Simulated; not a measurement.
# Preparing AlN (P6_3mc) as a host crystal, part 2 of 2

Aim: the runs on the perfect crystal AlN (P6_3mc) that a defect calculation needs first.

Plane-wave PAW DFT, LDA; relaxation of the defect-free supercell from its symmetric sites (the session's first sound run).

So far: The structure; Defect free supercell relaxed from its symmetric sites.

## Step 3: Defect free supercell relaxed from displaced atoms

This step: plane-wave PAW DFT, LDA; relaxation of the defect-free supercell from random displacements, a test of the host's stability.

Contents of pristine.rattled/input.yaml:

```yaml
crystal:
  lattice:
    - [9.2663134226, 0.0, 0.0]
    - [-4.6331567113, 8.0248628234, 0.0]
    - [0.0, 0.0, 9.8865429035]
  atoms:
    - { symbol: Al, position: [0.2222222222, 0.1111111111, 0.2485037748] }
    - { symbol: Al, position: [0.1111111111, 0.2222222222, 0.4985037748] }
    - { symbol: "N", position: [0.1111111111, 0.2222222222, 0.1894962252] }
    - { symbol: "N", position: [0.2222222222, 0.1111111111, 0.4394962252] }
    - { symbol: Al, position: [0.2222222222, 0.1111111111, 0.7485037748] }
    - { symbol: Al, position: [0.1111111111, 0.2222222222, 0.9985037748] }
    - { symbol: "N", position: [0.1111111111, 0.2222222222, 0.6894962252] }
    - { symbol: "N", position: [0.2222222222, 0.1111111111, 0.9394962252] }
    - { symbol: Al, position: [0.2222222222, 0.4444444444, 0.2485037748] }
    - { symbol: Al, position: [0.1111111111, 0.5555555556, 0.4985037748] }
    - { symbol: "N", position: [0.1111111111, 0.5555555556, 0.1894962252] }
    - { symbol: "N", position: [0.2222222222, 0.4444444444, 0.4394962252] }
    - { symbol: Al, position: [0.2222222222, 0.4444444444, 0.7485037748] }
    - { symbol: Al, position: [0.1111111111, 0.5555555556, 0.9985037748] }
    - { symbol: "N", position: [0.1111111111, 0.5555555556, 0.6894962252] }
    - { symbol: "N", position: [0.2222222222, 0.4444444444, 0.9394962252] }
    - { symbol: Al, position: [0.2222222222, 0.7777777778, 0.2485037748] }
    - { symbol: Al, position: [0.1111111111, 0.8888888889, 0.4985037748] }
    - { symbol: "N", position: [0.1111111111, 0.8888888889, 0.1894962252] }
    - { symbol: "N", position: [0.2222222222, 0.7777777778, 0.4394962252] }
    - { symbol: Al, position: [0.2222222222, 0.7777777778, 0.7485037748] }
    - { symbol: Al, position: [0.1111111111, 0.8888888889, 0.9985037748] }
    - { symbol: "N", position: [0.1111111111, 0.8888888889, 0.6894962252] }
    - { symbol: "N", position: [0.2222222222, 0.7777777778, 0.9394962252] }
    - { symbol: Al, position: [0.5555555556, 0.1111111111, 0.2485037748] }
    - { symbol: Al, position: [0.4444444444, 0.2222222222, 0.4985037748] }
    - { symbol: "N", position: [0.4444444444, 0.2222222222, 0.1894962252] }
    - { symbol: "N", position: [0.5555555556, 0.1111111111, 0.4394962252] }
    - { symbol: Al, position: [0.5555555556, 0.1111111111, 0.7485037748] }
    - { symbol: Al, position: [0.4444444444, 0.2222222222, 0.9985037748] }
    - { symbol: "N", position: [0.4444444444, 0.2222222222, 0.6894962252] }
    - { symbol: "N", position: [0.5555555556, 0.1111111111, 0.9394962252] }
    - { symbol: Al, position: [0.5555555556, 0.4444444444, 0.2485037748] }
    - { symbol: Al, position: [0.4444444444, 0.5555555556, 0.4985037748] }
    - { symbol: "N", position: [0.4444444444, 0.5555555556, 0.1894962252] }
    - { symbol: "N", position: [0.5555555556, 0.4444444444, 0.4394962252] }
    - { symbol: Al, position: [0.5555555556, 0.4444444444, 0.7485037748] }
    - { symbol: Al, position: [0.4444444444, 0.5555555556, 0.9985037748] }
    - { symbol: "N", position: [0.4444444444, 0.5555555556, 0.6894962252] }
    - { symbol: "N", position: [0.5555555556, 0.4444444444, 0.9394962252] }
    - { symbol: Al, position: [0.5555555556, 0.7777777778, 0.2485037748] }
    - { symbol: Al, position: [0.4444444444, 0.8888888889, 0.4985037748] }
    - { symbol: "N", position: [0.4444444444, 0.8888888889, 0.1894962252] }
    - { symbol: "N", position: [0.5555555556, 0.7777777778, 0.4394962252] }
    - { symbol: Al, position: [0.5555555556, 0.7777777778, 0.7485037748] }
    - { symbol: Al, position: [0.4444444444, 0.8888888889, 0.9985037748] }
    - { symbol: "N", position: [0.4444444444, 0.8888888889, 0.6894962252] }
    - { symbol: "N", position: [0.5555555556, 0.7777777778, 0.9394962252] }
    - { symbol: Al, position: [0.8888888889, 0.1111111111, 0.2485037748] }
    - { symbol: Al, position: [0.7777777778, 0.2222222222, 0.4985037748] }
    - { symbol: "N", position: [0.7777777778, 0.2222222222, 0.1894962252] }
    - { symbol: "N", position: [0.8888888889, 0.1111111111, 0.4394962252] }
    - { symbol: Al, position: [0.8888888889, 0.1111111111, 0.7485037748] }
    - { symbol: Al, position: [0.7777777778, 0.2222222222, 0.9985037748] }
    - { symbol: "N", position: [0.7777777778, 0.2222222222, 0.6894962252] }
    - { symbol: "N", position: [0.8888888889, 0.1111111111, 0.9394962252] }
    - { symbol: Al, position: [0.8888888889, 0.4444444444, 0.2485037748] }
    - { symbol: Al, position: [0.7777777778, 0.5555555556, 0.4985037748] }
    - { symbol: "N", position: [0.7777777778, 0.5555555556, 0.1894962252] }
    - { symbol: "N", position: [0.8888888889, 0.4444444444, 0.4394962252] }
    - { symbol: Al, position: [0.8888888889, 0.4444444444, 0.7485037748] }
    - { symbol: Al, position: [0.7777777778, 0.5555555556, 0.9985037748] }
    - { symbol: "N", position: [0.7777777778, 0.5555555556, 0.6894962252] }
    - { symbol: "N", position: [0.8888888889, 0.4444444444, 0.9394962252] }
    - { symbol: Al, position: [0.8888888889, 0.7777777778, 0.2485037748] }
    - { symbol: Al, position: [0.7777777778, 0.8888888889, 0.4985037748] }
    - { symbol: "N", position: [0.7777777778, 0.8888888889, 0.1894962252] }
    - { symbol: "N", position: [0.8888888889, 0.7777777778, 0.4394962252] }
    - { symbol: Al, position: [0.8888888889, 0.7777777778, 0.7485037748] }
    - { symbol: Al, position: [0.7777777778, 0.8888888889, 0.9985037748] }
    - { symbol: "N", position: [0.7777777778, 0.8888888889, 0.6894962252] }
    - { symbol: "N", position: [0.8888888889, 0.7777777778, 0.9394962252] }
basis:
  ecutwfc: 420
  xc_grid: 2
hamiltonian:
  xc: lda
kpoints:
  mp_grid: { grid: [1, 1, 1] }
scf:
  occupations: { method: fermi_dirac, width: 0.01 }
  max_iter: 80
output:
  forces: true
relax:
  f_tol: 0.01
  max_steps: 120
  random_displacement: { amplitude: 0.08, seed: 57 }
checkpoint:
  write: "../pristine.rattled.run"
  compress: false
  write_wavefunctions: false
  write_every: 100000
```

On the command line:

```console
$ dft run input.yaml --threads 4 --pin off --max-ram 7536MiB --backend cpu --events-out ev --progress --plain --runs-dir out
```

Numbers of over 12 decimals in the logs are rounded to 6 here.

The log of the run:

```text
[...]
Crystal: 72 atoms, lattice volume = 735.172 Å³
Basis set: ecut = 420 eV, 14445 PW (Γ), exchange–correlation on 128×128×144 points (8 copies of the dense FFT grid, shifted against one another)
Bands: 216, of which v1, the nominal top of the filled ones, is band 144 counted from 1 (143 counted from 0)
Symmetry: 1 space group operations
k-points: 1
[...]
SCF iter   1: F=—  HF=-32026.414696 eV  |F-HF|=—  |Δ(HF+E_count)|=         —  Δρ=6.54e-3  dr2=3.11e-1  ethr=1.77e-3  ⟨swp⟩=6.0  Hψ=994  notcnv=0  defer=26
[...]
SCF iter   6: F=-32026.299510 eV  HF=-32026.299510 eV  |F-HF|=3.41e-7  |Δ(HF+E_count)|=   1.47e-5  Δρ=1.20e-5  dr2=8.35e-7  ethr=8.68e-10  ⟨swp⟩=3.0  Hψ=632  notcnv=0
SCF 1 converged in 6 iterations: F = -32026.299510 eV  dr2 = 8.35e-7
[...]
relax step   1: F+E_penalty+E_count = -32026.29950976 eV  Δ(F+E_penalty+E_count) = +0.000e0 eV  max|allowed force component| = 3.126e0 eV/Å  Δτ_max = 0.0000 Å  (6 SCF iters, dr2 threshold 2.50e-6 eV, accepted)
[...]
relax step   2: F+E_penalty+E_count = -32029.82131008 eV  Δ(F+E_penalty+E_count) = -3.522e0 eV  max|allowed force component| = 1.749e0 eV/Å  Δτ_max = 0.0772 Å  (6 SCF iters, dr2 threshold 1.00e-4 eV, accepted)
relax step   3: F+E_penalty+E_count = -32031.48478018 eV  Δ(F+E_penalty+E_count) = -1.663e0 eV  max|allowed force component| = 1.885e-2 eV/Å  Δτ_max = 0.0634 Å  (6 SCF iters, dr2 threshold 1.00e-4 eV, accepted)
relax step   4: F+E_penalty+E_count = -32031.48478436 eV  Δ(F+E_penalty+E_count) = -4.184e-6 eV  max|allowed force component| = 1.896e-2 eV/Å  Δτ_max = 0.0000 Å  (4 SCF iters, accepted)
SCF iter   1: F=—  HF=-32031.484326 eV  |F-HF|=—  |Δ(HF+E_count)|=         —  Δρ=1.17e-4  dr2=1.08e-4  ethr=9.38e-7  ⟨swp⟩=3.0  Hψ=404  notcnv=0  defer=63
[...]
SCF iter   5: F=-32031.484950 eV  HF=-32031.484950 eV  |F-HF|=6.71e-9  |Δ(HF+E_count)|=   1.84e-8  Δρ=1.13e-6  dr2=9.04e-9  ethr=3.47e-11  ⟨swp⟩=3.0  Hψ=508  notcnv=0
SCF 5 converged in 5 iterations: F = -32031.484950 eV  dr2 = 9.04e-9
relax step   5: F+E_penalty+E_count = -32031.48495049 eV  Δ(F+E_penalty+E_count) = -1.661e-4 eV  max|allowed force component| = 2.822e-4 eV/Å  Δτ_max = 0.0014 Å  (5 SCF iters, accepted)
SCF converged after 5 iterations
Free energy (F): -32031.484950 eV
[...]
Internal energy: -32031.484950 eV  (E = F + TS)
E sigma→0 (E₀):  -32031.484950 eV
Fermi energy:    9.361045 eV
[...]
--- Forces (eV/Å), atoms counted from 1 ---
  atom   1  Al     0.00006087     0.00006271     0.00006065
  atom   2  Al     0.00001452    -0.00006390     0.00000430
  atom   3  N      0.00007502    -0.00007796     0.00003558
  atom   4  N      0.00001038     0.00006851    -0.00000351
  atom   5  Al    -0.00006661    -0.00010113    -0.00021728
  atom   6  Al    -0.00008046    -0.00003497    -0.00000382
  atom   7  N      0.00010139     0.00001986    -0.00002095
  atom   8  N      0.00002700    -0.00000555    -0.00000848
  atom   9  Al     0.00002121     0.00001511    -0.00008869
  atom  10  Al    -0.00004418     0.00006657     0.00007289
  atom  11  N     -0.00003228    -0.00000402     0.00006740
  atom  12  N      0.00001761    -0.00003913    -0.00017136
  atom  13  Al    -0.00016798     0.00006372     0.00005097
  atom  14  Al     0.00007061    -0.00008526    -0.00005830
  atom  15  N     -0.00000146    -0.00009627    -0.00000047
  atom  16  N     -0.00008506    -0.00005339     0.00016394
  atom  17  Al     0.00003313    -0.00009583     0.00001805
  atom  18  Al     0.00001142    -0.00000768     0.00016121
  atom  19  N      0.00004253     0.00007357    -0.00006957
  atom  20  N     -0.00003672    -0.00000010    -0.00001812
  atom  21  Al    -0.00000527    -0.00009324    -0.00008797
  atom  22  Al     0.00013231    -0.00003672    -0.00010363
  atom  23  N     -0.00009866     0.00001437     0.00005424
  atom  24  N     -0.00015964    -0.00000462     0.00006420
  atom  25  Al     0.00008461    -0.00007225    -0.00008055
  atom  26  Al     0.00017691    -0.00005553    -0.00011521
  atom  27  N      0.00011919    -0.00000044     0.00003283
  atom  28  N      0.00004528     0.00010898    -0.00005909
  atom  29  Al     0.00000692    -0.00014622     0.00020384
  atom  30  Al     0.00017416    -0.00001712    -0.00003568
  atom  31  N      0.00012168     0.00013405    -0.00005730
  atom  32  N     -0.00004391     0.00006212     0.00010486
  atom  33  Al    -0.00001658     0.00005564     0.00009317
  atom  34  Al    -0.00005753     0.00003454     0.00005379
  atom  35  N      0.00001847     0.00004441     0.00005576
  atom  36  N      0.00001816     0.00002107     0.00002799
  atom  37  Al     0.00012316     0.00008557     0.00004080
  atom  38  Al    -0.00002553    -0.00005565    -0.00005233
  atom  39  N      0.00000736    -0.00011456    -0.00000824
  atom  40  N      0.00006310     0.00000659    -0.00007386
  atom  41  Al    -0.00003581    -0.00007765     0.00003748
  atom  42  Al    -0.00008217     0.00000395    -0.00010648
  atom  43  N     -0.00011439    -0.00006641    -0.00003973
  atom  44  N     -0.00015649    -0.00003465    -0.00006854
  atom  45  Al    -0.00000993     0.00003771    -0.00001341
  atom  46  Al    -0.00000135    -0.00005557     0.00007039
  atom  47  N      0.00004257     0.00007702    -0.00006678
  atom  48  N     -0.00003991     0.00000133    -0.00009912
  atom  49  Al    -0.00007598     0.00006368     0.00010194
  atom  50  Al    -0.00006189    -0.00000615     0.00009900
  atom  51  N     -0.00001759    -0.00002183    -0.00005695
  atom  52  N      0.00001065     0.00008452    -0.00002660
  atom  53  Al     0.00000887     0.00008272     0.00002431
  atom  54  Al    -0.00004493     0.00000601     0.00001068
  atom  55  N      0.00011211    -0.00013599    -0.00005826
  atom  56  N      0.00014355    -0.00003461    -0.00010827
  atom  57  Al     0.00007036     0.00009855    -0.00004832
  atom  58  Al     0.00000405     0.00021363     0.00009877
  atom  59  N     -0.00003015    -0.00003221    -0.00005415
  atom  60  N     -0.00000126    -0.00004728     0.00003042
  atom  61  Al     0.00000431     0.00019032    -0.00010533
  atom  62  Al    -0.00006242    -0.00007681     0.00008741
  atom  63  N      0.00000196     0.00005206     0.00007166
  atom  64  N     -0.00008022    -0.00003122    -0.00010138
  atom  65  Al    -0.00000639     0.00001944     0.00001817
  atom  66  Al     0.00012548    -0.00000680     0.00021509
  atom  67  N     -0.00002607    -0.00009865    -0.00012685
  atom  68  N     -0.00001866     0.00005007    -0.00013625
  atom  69  Al     0.00007254     0.00009241     0.00002390
  atom  70  Al    -0.00028221    -0.00003777     0.00019724
  atom  71  N     -0.00012404    -0.00002370     0.00008162
  atom  72  N      0.00001786     0.00003349     0.00001558
  max |Σ_I F_I| component: 4.51e-6 eV/Å
--- Relaxed structure (5 steps of the walk, 5 accepted, 0 SCFs on fresh bases) ---
  F+E_penalty+E_count = -32031.48495049 eV   max|allowed force component| = 2.822e-4 eV/Å
  atoms:
    - { symbol: Al, position: [0.221855, 0.110755, 0.248965] }
    - { symbol: Al, position: [0.110745, 0.221867, 0.498966] }
    - { symbol: N, position: [0.110747, 0.221870, 0.190549] }
    - { symbol: N, position: [0.221855, 0.110754, 0.440548] }
    - { symbol: Al, position: [0.221855, 0.110755, 0.748968] }
    - { symbol: Al, position: [0.110748, 0.221870, 0.998965] }
    - { symbol: N, position: [0.110745, 0.221867, 0.690550] }
    - { symbol: N, position: [0.221856, 0.110756, 0.940550] }
    - { symbol: Al, position: [0.221858, 0.444091, 0.248968] }
    - { symbol: Al, position: [0.110747, 0.555201, 0.498966] }
    - { symbol: N, position: [0.110748, 0.555202, 0.190549] }
    - { symbol: N, position: [0.221858, 0.444090, 0.440551] }
    - { symbol: Al, position: [0.221859, 0.444090, 0.748964] }
    - { symbol: Al, position: [0.110749, 0.555203, 0.998966] }
    - { symbol: N, position: [0.110747, 0.555202, 0.690550] }
    - { symbol: N, position: [0.221860, 0.444092, 0.940547] }
    - { symbol: Al, position: [0.221860, 0.777424, 0.248966] }
    - { symbol: Al, position: [0.110746, 0.888532, 0.498965] }
    - { symbol: N, position: [0.110745, 0.888533, 0.190550] }
    - { symbol: N, position: [0.221859, 0.777423, 0.440549] }
    - { symbol: Al, position: [0.221859, 0.777424, 0.748967] }
    - { symbol: Al, position: [0.110746, 0.888534, 0.998967] }
    - { symbol: N, position: [0.110747, 0.888533, 0.690548] }
    - { symbol: N, position: [0.221861, 0.777425, 0.940550] }
    - { symbol: Al, position: [0.555190, 0.110757, 0.248968] }
    - { symbol: Al, position: [0.444076, 0.221866, 0.498967] }
    - { symbol: N, position: [0.444077, 0.221866, 0.190549] }
    - { symbol: N, position: [0.555189, 0.110755, 0.440551] }
    - { symbol: Al, position: [0.555191, 0.110757, 0.748964] }
    - { symbol: Al, position: [0.444078, 0.221867, 0.998966] }
    - { symbol: N, position: [0.444076, 0.221866, 0.690550] }
    - { symbol: N, position: [0.555191, 0.110758, 0.940547] }
    - { symbol: Al, position: [0.555190, 0.444088, 0.248964] }
    - { symbol: Al, position: [0.444081, 0.555201, 0.498965] }
    - { symbol: N, position: [0.444080, 0.555201, 0.190549] }
    - { symbol: N, position: [0.555189, 0.444087, 0.440548] }
    - { symbol: Al, position: [0.555189, 0.444088, 0.748966] }
    - { symbol: Al, position: [0.444082, 0.555203, 0.998966] }
    - { symbol: N, position: [0.444081, 0.555202, 0.690549] }
    - { symbol: N, position: [0.555191, 0.444090, 0.940550] }
    - { symbol: Al, position: [0.555193, 0.777425, 0.248965] }
    - { symbol: Al, position: [0.444081, 0.888533, 0.498967] }
    - { symbol: N, position: [0.444082, 0.888536, 0.190549] }
    - { symbol: N, position: [0.555192, 0.777423, 0.440549] }
    - { symbol: Al, position: [0.555193, 0.777423, 0.748966] }
    - { symbol: Al, position: [0.444083, 0.888537, 0.998965] }
    - { symbol: N, position: [0.444081, 0.888534, 0.690550] }
    - { symbol: N, position: [0.555194, 0.777425, 0.940550] }
    - { symbol: Al, position: [0.888525, 0.110756, 0.248965] }
    - { symbol: Al, position: [0.777413, 0.221867, 0.498965] }
    - { symbol: N, position: [0.777412, 0.221867, 0.190550] }
    - { symbol: N, position: [0.888524, 0.110755, 0.440548] }
    - { symbol: Al, position: [0.888523, 0.110755, 0.748966] }
    - { symbol: Al, position: [0.777413, 0.221868, 0.998966] }
    - { symbol: N, position: [0.777413, 0.221868, 0.690549] }
    - { symbol: N, position: [0.888524, 0.110758, 0.940550] }
    - { symbol: Al, position: [0.888524, 0.444089, 0.248965] }
    - { symbol: Al, position: [0.777411, 0.555196, 0.498965] }
    - { symbol: N, position: [0.777413, 0.555200, 0.190549] }
    - { symbol: N, position: [0.888525, 0.444089, 0.440548] }
    - { symbol: Al, position: [0.888525, 0.444088, 0.748967] }
    - { symbol: Al, position: [0.777414, 0.555201, 0.998965] }
    - { symbol: N, position: [0.777411, 0.555197, 0.690549] }
    - { symbol: N, position: [0.888526, 0.444090, 0.940551] }
    - { symbol: Al, position: [0.888524, 0.777421, 0.248967] }
    - { symbol: Al, position: [0.777413, 0.888533, 0.498964] }
    - { symbol: N, position: [0.777416, 0.888535, 0.190549] }
    - { symbol: N, position: [0.888523, 0.777419, 0.440550] }
    - { symbol: Al, position: [0.888524, 0.777420, 0.748963] }
    - { symbol: Al, position: [0.777418, 0.888535, 0.998965] }
    - { symbol: N, position: [0.777415, 0.888534, 0.690548] }
    - { symbol: N, position: [0.888525, 0.777422, 0.940547] }
```

Elapsed: 4.5 s, on 4 threads of AMD EPYC 9R45, shared host; peak memory 0.82 GiB; 16 s of CPU time.

Relaxation path:

| step | energy less that of the first step (eV) | largest force component (eV/Å) |
| --- | --- | --- |
| 1 | 0.0000 | 3.1257 |
| 2 | -3.5218 | 1.7487 |
| 3 | -5.1853 | 0.0189 |
| 4 | -5.1853 | 0.0190 |
| 5 | -5.1854 | 0.0003 |

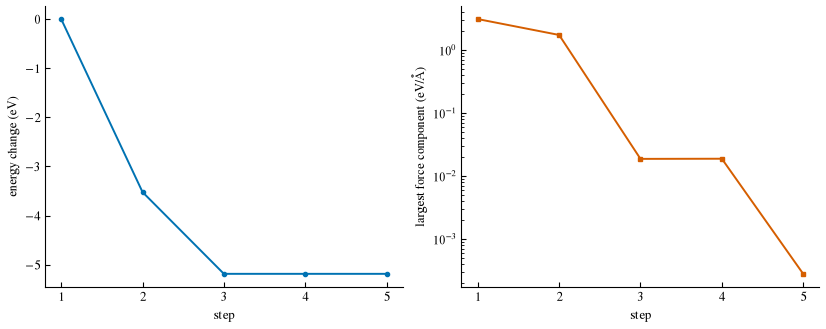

Energy and largest force along the relaxation.

The relaxation ends 72 meV an atom lower than the displaced start, with a largest force component of 2.8e-4 eV/Å.

## Step 4: Summary of results

* supercell relaxed in its symmetry less the displaced and relaxed one: 0.000 eV

What this shows: The energy fell by 5.185 eV from the randomly displaced start; the atoms end within 0.005 Å of the sites as typed, once the mean shift is taken out. The displaced cell ends within 0.01 eV of the symmetric one relaxed in its symmetry, so no lower structure shows in this supercell. All at zero temperature.

[Logs are printed without paths, hosts, clocks, repeated set-up lines and the standing remarks that a program may print on its own settings, such as how far it seeks lower states.]

[Hosts, paths, dates, database ids (printed as entryN), source tags and the programs' standing remarks are cut or masked in the printed files.]

[Runs of the host that timed out are not shown.]

[For some hosts the program warned that the k-mesh of the response run may be too coarse for force constants and the static dielectric constant; such warnings are not always shown.]
